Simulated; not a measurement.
# Two self-consistent states of CoPb2F3, part 2 of 2

Aim: solve CoPb2F3 (a known structure type filled with other elements, at an estimated volume) from each of its saved states, at one geometry and mesh, and see which is lowest and how they differ.

DFT, PBE, with U_eff = 1.66 eV on Co d and an intersite V, plane waves, PAW.

## 4. State B: the run

The input, input.yaml:

```yaml
crystal:
  lattice:
    - [2.57983, 2.432691, 0.0]
    - [2.57983, -2.432691, 0.0]
    - [1.63884, 0.0, -11.457748]
  atoms:
    - { symbol: Co, position: [0.702, 0.702, 0.495] }
    - { symbol: F, position: [0.183, 0.183, 0.503] }
    - { symbol: F, position: [0.837, 0.837, 0.323] }
    - { symbol: Pb, position: [0.312, 0.312, 0.273] }
    - { symbol: Pb, position: [0.182, 0.182, 0.719] }
    - { symbol: F, position: [0.718, 0.718, 0.662] }
kpoints:
  mp_grid: { grid: [5, 5, 2], shift: [0.5, 0.5, 0.0] }
  band_path:
    path:
      - [-0.47684389, -0.52315611, 0.0]
      - [-0.5, -0.5, 0.0]
      - [0.0, 0.0, 0.0]
      - [-0.5, -0.5, -0.5]
      - [-0.46252561, -0.53747439, -0.5]
    npoints: 13
magnetization:
  spin_polarized: true
scf:
  occupations: { method: fermi_dirac }
  lower_state_search: "off"
  max_iter: 200
hamiltonian:
  pseudopotentials: { kind: paw }
  xc: pbe
  hubbard:
    projectors: all-electron-ortho-atomic
    sites:
      - { species: Co, l: d, u_eff: 1.66 }
      - { species: F, l: p, u_eff: 0.0 }
    v: [{ species: [Co, F], l: [d, p], v: 0.64, r_cut: 2.336 }]
basis:
  ecutwfc: 420
  fft_grid_basis: typed
output:
  forces: true
  stress: true
  eigenvalues: true
  bader: true
  populations: true
  elf: true
  write_potential: true
  volumetric_format: npy
  dos:
    e_range: [-12, 8]
    de: 0.05
    projected: { site_lists: { Co: [Co], F: [F], Pb: [Pb] } }
checkpoint:
  read: saved_state
```

Standard output:

```text
Warning: checkpoint.read: basis.xc_grid differs: saved 1, current 2 (points along each axis for each point of the dense box; where the key is left out runs that use forces, runs that use the stress, dielectric runs by a finite field, finite-displacement phonons, runs of phonons.displacement_patterns under a GGA or a meta-GGA, phonons by method: dfpt, dielectric runs by the response, runs on support functions, runs on PAW files under a meta-GGA or a hybrid on one, runs at kind: all_electron or under a hybrid on a GGA, runs under a text's formulas of a gradient, and runs on PAW files that evaluate rPW86 or Becke's exchange or LYP's correlation can take a finer level, which can go by the root key accuracy; a number is taken as typed: the saved number, typed, holds this deck to the state's level, where the deck is accepted there); the SCF iterates at this deck's level from the saved density; a trajectory continued from that state goes on on another energy surface; basis.xc_grid: 1, typed and accepted, keeps it on the saved one
Warning: RAYON_NUM_THREADS=1 ignored (pool sized by the plan → 1); use --threads N
Co: projections on atomic orbitals take those of the free atom [Ne] 3s2 3p6 3d7 4s2, of charge +0.00 (hamiltonian.pseudopotentials.projection_atoms); the dataset's partial waves leave at most 1.4e-6 of an orbital's norm unspanned inside its sphere
F: projections on atomic orbitals take those of the free atom [He] 2s2 2p5, of charge +0.00 (hamiltonian.pseudopotentials.projection_atoms); the dataset's partial waves leave at most 1.6e-8 of an orbital's norm unspanned inside its sphere
Pb: projections on atomic orbitals take those of the free atom [Xe 4f14] 5d10 6s2 6p2, of charge +0.00 (hamiltonian.pseudopotentials.projection_atoms); the dataset's partial waves leave at most 2.1e-5 of an orbital's norm unspanned inside its sphere
band count auto-derived: 41 (N_el = 66.0; filled up to band 33; 40 by the electrons, moments and atoms)
Engine: dft, aarch64-unknown-linux-gnu
Pseudopotentials: kind: paw
Pseudopotential: Co, paw, valence charge 17, recommended cutoff 420 eV (normal), Co.paw
Pseudopotential: F, paw, valence charge 7, recommended cutoff 420 eV (normal), F.paw
Pseudopotential: Pb, paw, valence charge 14, recommended cutoff 420 eV (normal), Pb.paw
Functional definition: PBE
  parameter kappa = 0.804
  parameter beta = 0.06672455060314922
  exchange = pbe_x(kappa = kappa, mu = beta*pi^2/3)
  correlation = pbe_c(beta = beta)
Crystal: 6 atoms, lattice volume = 143.816 Å³
Basis set: ecut = 420 eV, 2779 PW (Γ), exchange–correlation on 48×48×160 points (8 copies of the dense FFT grid, shifted against one another)
Bands: 41, of which v1, the nominal top of the filled ones, is band 33 counted from 1 (32 counted from 0)
Symmetry: 2 space group operations
Space group: Cm (ITA 8), of the structure as read, at distance tolerance 5.2e-5 Å
k-points: 18 of 50 (time reversal used)
Non-local potential: Co, projectors of the file, l = 0: 3, l = 1: 2, l = 2: 3, l = 3: 1
Non-local potential: F, projectors of the file, l = 0: 2, l = 1: 2, l = 2: 1
Non-local potential: Pb, projectors of the file, l = 0: 2, l = 1: 2, l = 2: 2, l = 3: 2
PAW form: soft (Blöchl's): semilocal exchange-correlation on the pseudo side does not see the compensation charge
PAW one-centre angular grid: Co, 590 points (default); XC on 64 Gauss nodes
PAW one-centre angular grid: F, 110 points (default); XC on 64 Gauss nodes
PAW one-centre angular grid: Pb, 590 points (default); XC on 64 Gauss nodes
Initial density: read from a saved state, or passed on in memory by an earlier SCF of this step, an earlier step, the calling program or the single point that the run made first
Initial wavefunctions: pseudopotential atomic-orbital guess
Functional: x = pbe(κ = 0.804, μ = 0.2195149727645171), c = pbe(β = 0.06672455060314922)
iter 1 solved again at ethr=2.10e-5 eV; its pass at ethr=3.10e-3 eV (dr2=1.39e-2 eV) is discarded
SCF iter   1: F=—  HF=-31359.530980 eV  |F-HF|=—  |Δ(HF+E_count)|=         —  Δρ=1.42e-2 (↑9.29e-3 ↓1.42e-2)  dr2=1.37e-2  dr2_m=1.49e-1  M=1.874 μB ∫|m|=2.302 μB  β_m=0.30  ethr=2.10e-5  ⟨swp⟩=2.0  Hψ=8851  notcnv=0
preconditioner: auto → none  [metal: Δε(μ)=0.016 eV  Ē_g=14.354 eV  σ=0.100 eV  W_gap=0.04  n_scr=32 (ndim 8)  ℏωp=23.6 eV  f_vac=0.281  D(μ)=3.41/eV (n_scr^D=22)]
SCF iter   2: F=—  HF=-31359.946822 eV  |F-HF|=—  |Δ(HF+E_count)|=   4.16e-1  Δρ=1.00e-2 (↑6.50e-3 ↓1.00e-2)  dr2=2.57e-2  dr2_m=7.37e-2  M=1.889 μB ∫|m|=2.314 μB  β_m=0.60  ethr=2.08e-5  ⟨swp⟩=2.1  Hψ=2630  notcnv=0
SCF iter   3: F=—  HF=-31360.712974 eV  |F-HF|=—  |Δ(HF+E_count)|=   7.66e-1  Δρ=9.71e-3 (↑5.85e-3 ↓9.71e-3)  dr2=2.33e0  dr2_m=1.79e-2  M=1.843 μB ∫|m|=2.223 μB  β_m=0.25  ethr=2.08e-5  ⟨swp⟩=3.1  Hψ=3327  notcnv=0  recentre
SCF iter   4: F=—  HF=-31360.517708 eV  |F-HF|=—  |Δ(HF+E_count)|=   1.95e-1  Δρ=4.67e-3 (↑2.47e-3 ↓4.67e-3)  dr2=3.00e-2  dr2_m=1.12e-2  M=1.859 μB ∫|m|=2.269 μB  β_m=0.24  ethr=2.08e-5  ⟨swp⟩=3.0  Hψ=3377  notcnv=0  defer=7
SCF iter   5: F=—  HF=-31360.642125 eV  |F-HF|=—  |Δ(HF+E_count)|=   1.24e-1  Δρ=8.45e-4 (↑6.21e-4 ↓8.45e-4)  dr2=2.41e-2  dr2_m=2.19e-4  M=1.887 μB ∫|m|=2.284 μB  β_m=0.29  ethr=2.08e-5  ⟨swp⟩=2.7  Hψ=2608  notcnv=0  defer=7
SCF iter   6: F=—  HF=-31360.639735 eV  |F-HF|=—  |Δ(HF+E_count)|=   2.39e-3  Δρ=6.15e-4 (↑4.93e-4 ↓6.15e-4)  dr2=1.06e-2  dr2_m=8.77e-5  M=1.890 μB ∫|m|=2.290 μB  β_m=0.64  ethr=2.08e-5  ⟨swp⟩=1.8  Hψ=1515  notcnv=0  defer=9
SCF iter   7: F=—  HF=-31360.641474 eV  |F-HF|=—  |Δ(HF+E_count)|=   1.74e-3  Δρ=6.77e-4 (↑6.25e-4 ↓6.77e-4)  dr2=4.61e-3  dr2_m=1.52e-5  M=1.896 μB ∫|m|=2.296 μB  β_m=0.50  ethr=1.61e-5  ⟨swp⟩=2.1  Hψ=2028  notcnv=0  defer=9
SCF iter   8: F=—  HF=-31360.640990 eV  |F-HF|=—  |Δ(HF+E_count)|=   4.84e-4  Δρ=2.12e-4 (↑1.42e-4 ↓2.12e-4)  dr2=4.86e-4  dr2_m=6.20e-6  M=1.894 μB ∫|m|=2.295 μB  β_m=0.47  ethr=6.99e-6  ⟨swp⟩=2.0  Hψ=1766  notcnv=0  defer=9
SCF iter   9: F=—  HF=-31360.641023 eV  |F-HF|=—  |Δ(HF+E_count)|=   3.36e-5  Δρ=1.10e-4 (↑8.42e-5 ↓1.10e-4)  dr2=4.17e-4  dr2_m=3.61e-6  M=1.895 μB ∫|m|=2.294 μB  β_m=0.58  ethr=7.37e-7  ⟨swp⟩=2.0  Hψ=1693  notcnv=0  defer=9
SCF iter  10: F=—  HF=-31360.641051 eV  |F-HF|=—  |Δ(HF+E_count)|=   2.83e-5  Δρ=1.84e-4 (↑5.26e-5 ↓1.84e-4)  dr2=1.35e-4  dr2_m=1.24e-5  M=1.898 μB ∫|m|=2.298 μB  β_m=0.55  ethr=6.32e-7  ⟨swp⟩=1.9  Hψ=1667  notcnv=0  defer=9
SCF iter  11: F=—  HF=-31360.641065 eV  |F-HF|=—  |Δ(HF+E_count)|=   1.35e-5  Δρ=9.22e-5 (↑5.07e-5 ↓9.22e-5)  dr2=1.13e-4  dr2_m=2.35e-6  M=1.898 μB ∫|m|=2.297 μB  β_m=0.40  ethr=2.04e-7  ⟨swp⟩=1.4  Hψ=1560  notcnv=0  defer=9
SCF iter  12: F=—  HF=-31360.641061 eV  |F-HF|=—  |Δ(HF+E_count)|=   4.34e-6  Δρ=3.08e-5 (↑1.90e-5 ↓3.08e-5)  dr2=7.27e-7  dr2_m=7.07e-7  M=1.898 μB ∫|m|=2.296 μB  β_m=0.61  ethr=1.71e-7  ⟨swp⟩=1.1  Hψ=1488  notcnv=0  defer=9
SCF iter  13: F=—  HF=-31360.641057 eV  |F-HF|=—  |Δ(HF+E_count)|=   4.05e-6  Δρ=3.53e-5 (↑5.26e-6 ↓3.53e-5)  dr2=2.68e-6  dr2_m=3.86e-7  M=1.898 μB ∫|m|=2.297 μB  β_m=0.61  ethr=1.10e-9  ⟨swp⟩=2.2  Hψ=2119  notcnv=0  defer=9
SCF iter  14: F=—  HF=-31360.641058 eV  |F-HF|=—  |Δ(HF+E_count)|=   1.49e-6  Δρ=8.00e-6 (↑5.82e-6 ↓8.00e-6)  dr2=6.62e-7  dr2_m=3.75e-9  M=1.898 μB ∫|m|=2.296 μB  β_m=0.47  ethr=1.10e-9  ⟨swp⟩=2.1  Hψ=1972  notcnv=0  defer=9
SCF iter  15: F=-31360.641058 eV  HF=-31360.641058 eV  |F-HF|=4.55e-8  |Δ(HF+E_count)|=   4.24e-8  Δρ=6.14e-6 (↑2.08e-6 ↓6.14e-6)  dr2=9.87e-8  dr2_m=1.19e-8  M=1.898 μB ∫|m|=2.297 μB  ethr=1.52e-10  ⟨swp⟩=8.7  Hψ=9789  notcnv=0
SCF 1 converged in 15 iterations: F = -31360.641058 eV  dr2 = 9.87e-8
NSCF: frozen V_eff on 53 k-points
SCF converged after 15 iterations
Magnetization: 1.8976 μB (33.9488 up, 32.0512 down)
Absolute magnetization: 2.2990 μB (∫|ρ↑−ρ↓|, with the PAW one-centre terms)
Spin contamination: 0.2890 ħ² per cell (⟨S²⟩ above its minimum at these occupations)
Per-site moments (μB) at R_I (Å): [(1.8288246354270785, 0.802858442595899), (0.0266734091448939, 1.00480794529942), (-0.0033445888306464972, 0.8307284452388718), (-0.013324371558404038, 1.0053388020542355), (-0.013640883512836864, 1.0309761785694367), (0.0022666661264190424, 0.802858442595899)]
Free energy (F): -31360.641058 eV
Harris-Foulkes:  -31360.641058 eV  (|F-HF|=4.55e-8)
Internal energy: -31360.529286 eV  (E = F + TS)
E sigma→0 (E₀):  -31360.585172 eV
Entropy (-TS):   -0.111772 eV (-18.629 meV/atom)
Fermi energy:    6.671966 eV
--- Per-component energies (eV) ---
  E_band       = -773.175740
  E_kinetic    = 1641.878235
  E_local      = -17548.078222  (includes V_loc(G=0)·N_el)
  E_nonlocal   = 1397.731741
  E_hartree    = 7940.967142
  E_xc         = -834.188589
  E_vxc        = -768.858458  (∫ρ·V_xc dr)
  E_hubbard    = 0.284952  (on-site DFT+U / exact-exchange correction)
  E_vhub       = -5.897402  (the Hubbard potential's part of the band-sum identity)
  E_paw        = -22937.502323  (= ΣΔE_a)
  E_vpaw       = -1371.922620  (= ΣTr[D̂ρ^β])
  E_aug_tail   = 0.006332  (compensation charges beyond the density's cutoff)
  E_ewald      = -1021.628553
  E_smearing   = -0.111772  (= −TS)
  E_closure    = 0.000000  (closes the sum)
  Σ components = -31360.641058   (vs F -31360.641058, Δ=0.00e0)
--- Forces (eV/Å), atoms counted from 1 ---
  atom   1  Co    -0.40928111    -0.00000000     0.47801145
  atom   2  F     -0.02743528     0.00000000    -0.05954554
  atom   3  F     -0.16399941     0.00000000     0.27630209
  atom   4  Pb     0.43181408     0.00000000     0.32763836
  atom   5  Pb     0.10173749     0.00000000    -0.47261885
  atom   6  F      0.06718751     0.00000000    -0.54984440
  max |Σ_I F_I| component: 5.69e-5 eV/Å
--- Stress (GPa, compression-positive) ---
        4.180000       0.000000       0.428658
        0.000000       4.855651      -0.000000
        0.428707      -0.000000       3.612553
  P = ⅓ Tr σ = 4.2161 GPa (42.161 kbar)
--- Band table (eV; the first three rows and the last of 36) ---
  k-point 0 ↑: bands = ["-88.3693", "-51.8642", "-51.7661", "-51.5796", "-18.9307", "-18.8238", "-17.6560", "-11.5750", "-11.5604", "-11.4040", "-11.3796", "-11.3687", "-11.3527", "-11.3494", "-11.3366", "-11.3209", "-11.2972", "-3.3805", "-3.1733", "-1.0009", "-0.8134", "-0.6829", "-0.6398", "0.0161", "0.0415", "0.9093", "1.0186", "1.2559", "3.9584", "4.1815", "4.4379", "4.8572", "5.0195", "5.9343", "7.1180", "8.5019", "10.3696", "10.6844", "10.7328", "10.7620", "11.2114"]
  k-point 1 ↑: bands = ["-88.3693", "-51.8642", "-51.7661", "-51.5796", "-18.9307", "-18.8238", "-17.6560", "-11.5750", "-11.5604", "-11.4041", "-11.3796", "-11.3687", "-11.3527", "-11.3494", "-11.3366", "-11.3209", "-11.2972", "-3.3849", "-3.1677", "-1.0006", "-0.8153", "-0.6829", "-0.6398", "0.0179", "0.0411", "0.9093", "1.0191", "1.2466", "3.9588", "4.1994", "4.4379", "4.8496", "5.0195", "6.2529", "6.5592", "8.9813", "10.0841", "10.6796", "10.7379", "10.8753", "10.9717"]
  k-point 2 ↑: bands = ["-88.3693", "-51.8648", "-51.7660", "-51.5802", "-18.8829", "-18.7799", "-17.6398", "-11.5136", "-11.5013", "-11.4174", "-11.4109", "-11.3717", "-11.3664", "-11.3496", "-11.3366", "-11.3214", "-11.2962", "-3.5809", "-3.3228", "-1.2072", "-0.8060", "-0.4810", "-0.3947", "0.2145", "0.5954", "0.7377", "1.1349", "1.2553", "4.2191", "4.7022", "4.7838", "4.8782", "5.0168", "6.4910", "7.0603", "7.1957", "7.8584", "9.7542", "10.7344", "10.8564", "11.4597"]
  k-point 17 ↓: bands = ["-86.0152", "-49.5182", "-49.4196", "-49.3544", "-18.8468", "-18.7373", "-17.5580", "-11.4407", "-11.4250", "-11.4239", "-11.4107", "-11.3302", "-11.3203", "-11.3084", "-11.2699", "-11.2659", "-11.2570", "-2.0155", "-1.5367", "-1.4988", "-1.3922", "-1.0782", "-0.8169", "-0.5923", "-0.2808", "0.6647", "0.9090", "1.3221", "5.9499", "6.2094", "6.2577", "6.9418", "7.1275", "7.6447", "7.8311", "8.1414", "9.1370", "9.3516", "9.4321", "10.9374", "12.4755"]
Occupation matrices written to <dir>
--- Löwdin populations: 6 sites ---
  site symbol       q [e]    m [muB]
     0     Co     16.1983     2.0540
     1      F      7.5840     0.0244
     2      F      7.5073     0.0038
     3     Pb     13.5022    -0.0952
     4     Pb     13.4602    -0.0862
     5      F      7.5125     0.0110
  spilling = 0.003567 (of n_electrons = 66.000000)
--- Bader charges: 6 sites ---
  site symbol  charge [e]  shift [e]    m [muB]
     0     Co      0.8166     0.0002     2.0183
     1      F     -0.8260     0.0007     0.0339
     2      F     -0.8284     0.0000    -0.0085
     3     Pb      0.8157     0.0000    -0.0759
     4     Pb      0.8451     0.0000    -0.0691
     5      F     -0.8230     0.0005    -0.0011
  estimated error of the sums over rays = 4.6e-4 e
```

Run time: 1.8 min. Hardware: 1 thread of an Arm CPU, shared host; peak memory 0.76 GiB.

## 5. State B: levels and charges

States per cell by energy window, from dos.tsv and pdos.tsv (tetrahedra; eV from the Fermi level):

```csv
from,to,total,up,down,Co d,F p,Pb p
-8.0,-7.0,7.31,3.71,3.60,0.20,6.25,0.51
-7.0,-6.0,4.51,2.38,2.14,0.16,3.84,0.14
-6.0,-5.0,6.10,2.86,3.24,0.14,4.65,0.31
-5.0,-4.0,0.00,0.00,0.00,0.00,0.00,0.00
-4.0,-3.0,0.00,0.00,0.00,0.00,0.00,0.00
-3.0,-2.0,1.40,1.40,0.00,1.24,0.09,0.03
-2.0,-1.0,4.05,3.61,0.44,3.42,0.26,0.29
-1.0,0.0,4.49,0.94,3.55,2.53,0.27,1.48
0.0,1.0,3.59,1.71,1.89,0.27,0.29,2.67
1.0,2.0,2.55,1.19,1.36,0.25,0.24,1.77
2.0,3.0,2.93,0.83,2.10,1.25,0.19,1.13
3.0,4.0,2.53,1.07,1.46,0.27,0.13,1.50
```

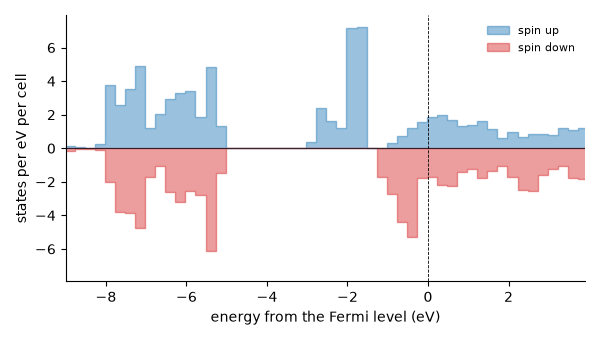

Density of states by spin, in bins of 0.25 eV.

By element, from the tables in the log (a charge is positive for electrons lost): Löwdin charges also hold the electrons that the projection spills.

```csv
element,atoms,Bader charge (e),Bader volume (Å³),Löwdin charge (e),"Bader moment, size (μB)"
Co,1,+0.82,14.0,+0.80,2.02
F,3,-0.83 to -0.82,12.2 to 12.7,-0.58 to -0.51,0.00 to 0.03
Pb,2,+0.82 to +0.85,34.3 to 34.9,+0.50 to +0.54,0.07 to 0.08
```

The Löwdin projection spills 0.4 % of the electrons and depends on the orbitals chosen; where it disagrees with Bader's partition, neither is an observable.

Eigenvalues of the corrected shells' occupation matrices:

```csv
atom,shell,spin,eigenvalues
Co1,d,up,0.96 0.98 0.99 0.99 0.99
Co1,d,down,0.03 0.08 0.84 0.96 0.97
F2,p,up,0.91 0.95 0.96
F2,p,down,0.91 0.94 0.95
F3,p,up,0.92 0.92 0.95
F3,p,down,0.92 0.92 0.95
F6,p,up,0.92 0.93 0.95
F6,p,down,0.92 0.92 0.95
```

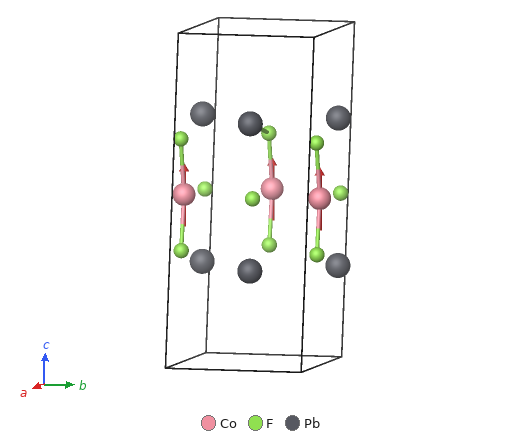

Site moments over 0.3 μB, as arrows (short ones can be hidden in their spheres; values hang on how the density is shared out, so they can differ from the log's spheres): up red, down blue; without spin-orbit coupling their axis is free, so they are drawn up the page.

## 6. The states side by side

The summary covers parts 1 to 2.

```csv
state,free energy (meV/atom),largest site moment (μB),size of the net moment (μB/cell),gap (eV),pressure (GPa),largest force (eV/Å),SCF cycles
A,229.4,–,–,metal,2.7,0.90,15
B,0.0,1.83,1.90,metal,4.2,0.63,15
```

What this shows: State B lies lowest, 229.4 meV per atom under state A. At the same volume their pressures differ by 1.6 GPa, the state with the larger moments having the higher pressure, so it wants the larger volume. Not all runs allow spin: where it is off, the gap in energy is mostly the cost of forbidding moments, not two ends of one search.

Caveats: the k mesh is coarse for a cell without a gap.
